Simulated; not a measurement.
A series of calculations on BH2ClF2

## 1. Relaxation

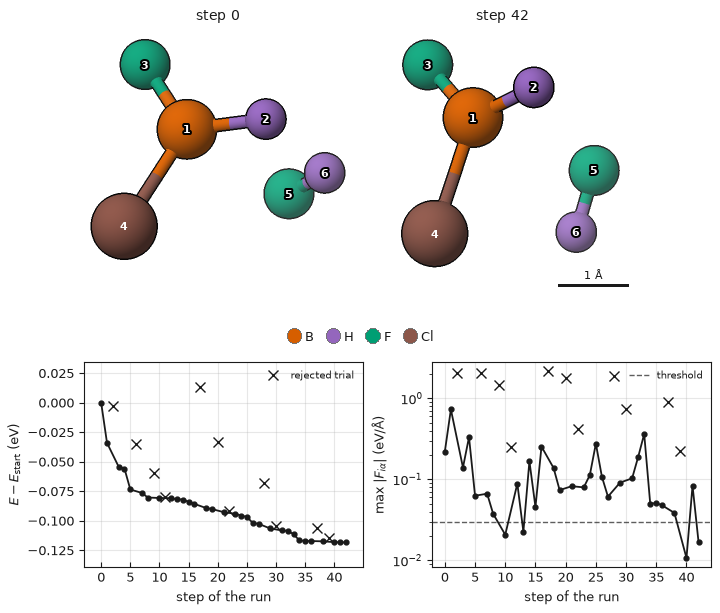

First and last geometry of a relaxation of BH₂ClF₂, with the history of the run. Style: ball-and-stick. Shown at a tilt.

The run was meant to prepare an end point of a later path (reaction) calculation, from a guessed geometry; whether the relaxed structure still is that end point isn't judged here.

Theory: RKS PBE0-D4/def2-SVPD. (no spin polarisation; force threshold 0.03 eV/Å; at most 50 steps)

### Did the run converge, and what did it change?

It converged. The atom that moves furthest after the best rigid fit is H6 (1.08 Å). Largest moves by element: H 1.08 Å, F 0.50 Å, Cl 0.46 Å, B 0.20 Å. Some distances before and after: B1–Cl4 1.746 → 1.770 Å. The energy falls by 0.118 eV in 31 accepted moves (42 points after the start). The largest force component goes from 0.22 to 0.017 eV/Å. The line search rejected the trial steps at points 2, 6, 9, 11, 17, 20, 22, 28 and more of the run, counted from 0. The forces were under the threshold at step 10 (counted from 0), but the run went on from there.

## 2. Relaxation

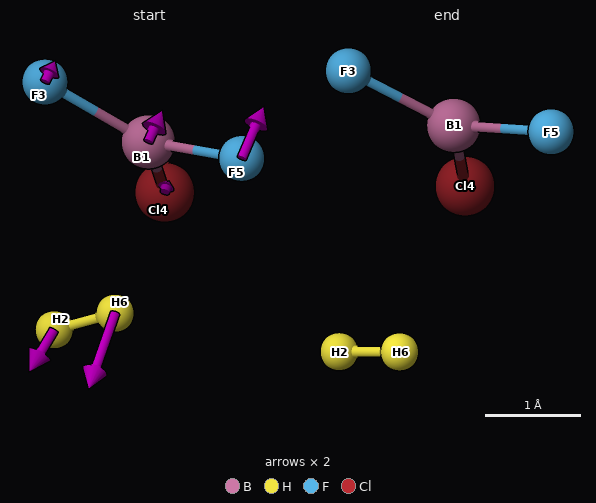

The structure of BH2ClF2 before (left) and after (right) a relaxation, at one scale. The purple arrows give the displacements, 2 times their true length.

Style: ball-and-stick. Shown from a free direction.

The run was meant to prepare an end point of a later path (reaction) calculation, from a guessed geometry; whether the relaxed structure still is that end point isn't judged here.

Level of theory: RKS PBE0-D4/def2-SVPD.

Input
```yaml
crystal:
  periodic: [false, false, false]
  atoms:
    - { symbol: B, position_ang: [-0.085286, -0.537836, -0.391769] }
    - { symbol: H, position_ang: [-0.027285, 0.158689, 1.898908] }
    - { symbol: F, position_ang: [1.055829, 0.098937, -0.533467] }
    - { symbol: Cl, position_ang: [-1.580356, 0.22268, -0.861218] }
    - { symbol: F, position_ang: [-0.082111, -1.777983, 0.055107] }
    - { symbol: H, position_ang: [-0.073091, -0.547387, 1.79284] }
basis:
  gaussian: { orbitals: def2-SVPD }
hamiltonian:
  xc: pbe0
  dispersion: d4
relax:
  f_tol: 0.03
  max_steps: 50
output:
  orbitals: {}
```

Launched with:
```bash
dft run input.yaml --threads 2 --pin off --max-ram 3072MiB --backend cpu --events-out ev --progress --plain --runs-dir out
```

**What changed between the two?**

The atom that moves furthest after the best rigid fit is H6 (0.48 Å). Largest moves by element: H 0.48 Å, F 0.33 Å, B 0.20 Å, Cl 0.08 Å. Among the contacts that change: H2–H6 0.715 → 0.760 Å. After 8 accepted moves (9 points after the start) the energy has fallen by 13.3 kJ/mol. The largest force component goes from 1.8 to 0.0034 eV/Å. The line search rejected the trial step at point 8 of the run, counted from 0.

## 3. Path

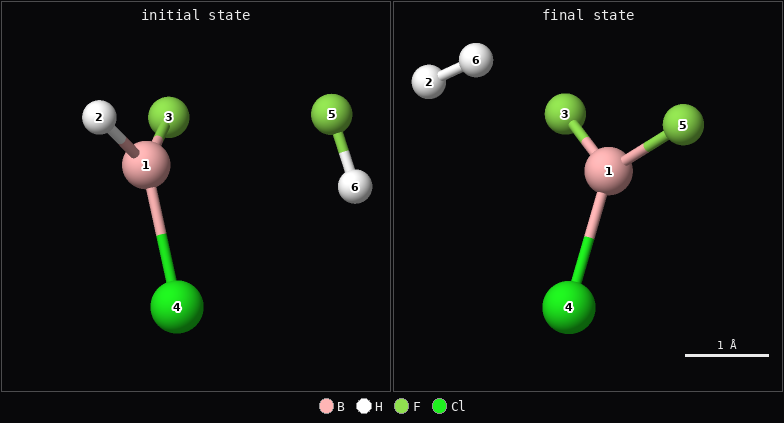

The two relaxed end points of a path for BH2ClF2, made up at the start of BHClF and HF. The picture is a ball-and-stick view, seen at a tilt.

Theory: RKS PBE0-D4/def2-SVPD.

Set-up: 5 movable images; climbing image; force threshold 0.05 eV/Å; iteration limit 60.

Start:
```xyz
6

B     0.0327    0.3918   -0.0382
H     0.1486    1.0466    0.9555
F     1.0650    0.0839   -0.7883
Cl   -1.5740   -0.0739   -0.6160
F     0.1745   -1.7505    1.3669
H    -0.6391   -2.0808    1.0805
```

End:
```xyz
6

B     0.0054   -0.6603   -0.5623
H    -0.2451    0.4303    2.0819
F     1.0666    0.1113   -0.6282
Cl   -1.5530   -0.0677   -1.0792
F     0.1366   -1.8912   -0.1208
H    -0.2027   -0.3052    2.2690
```

**Predict the minimum-energy path and its barrier.**

The highest point, image 3, lies 0.91 eV above the start and 1.88 eV above the end; the end is at −0.97 eV relative to the start. Breaking: B1–H2 (1.20 → 1.33 at the top → 2.87 Å), F5–H6 (0.92 → 1.15 at the top → 2.89 Å). Forming: B1–F5 (2.57 → 1.62 at the top → 1.31 Å), H2–H6 (3.23 → 1.08 at the top → 0.76 Å). The band converged in 26 iterations. The largest component of the band force went from 130 to 0.035 eV/Å. The climbing image converged on the top of the path. Its vibrational analysis gives one imaginary mode (1211i cm⁻¹), as a transition state must have.

Energies of the converged images:

| image | path (Å) | E (eV) |
| --- | --- | --- |
| 0 | 0.00 | 0.000 |
| 1 | 0.87 | 0.031 |
| 2 | 1.75 | 0.130 |
| 3 | 2.62 | 0.912 |
| 4 | 3.24 | -0.445 |
| 5 | 3.86 | -0.918 |
| 6 | 4.48 | -0.971 |

The geometry at the top of the path:

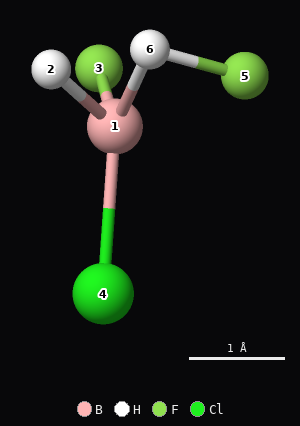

Limits of the set-up: the start holds two separate molecules, 2.6 Å apart at their closest, whose relative position is a soft coordinate.

Wall time of the runs: PBE0-D4/def2-SVPD vibrational analysis, 44 s; PBE0-D4/def2-SVPD relaxation (2 runs, 6 atoms), 21 to 84 s each; PBE0-D4/def2-SVPD path search (6 atoms), 3.9 min. They ran on 2 threads of Arm Neoverse V1. The times give a sense of scale, and aren't a controlled comparison. The hosts were shared with other jobs. The program was a development build.
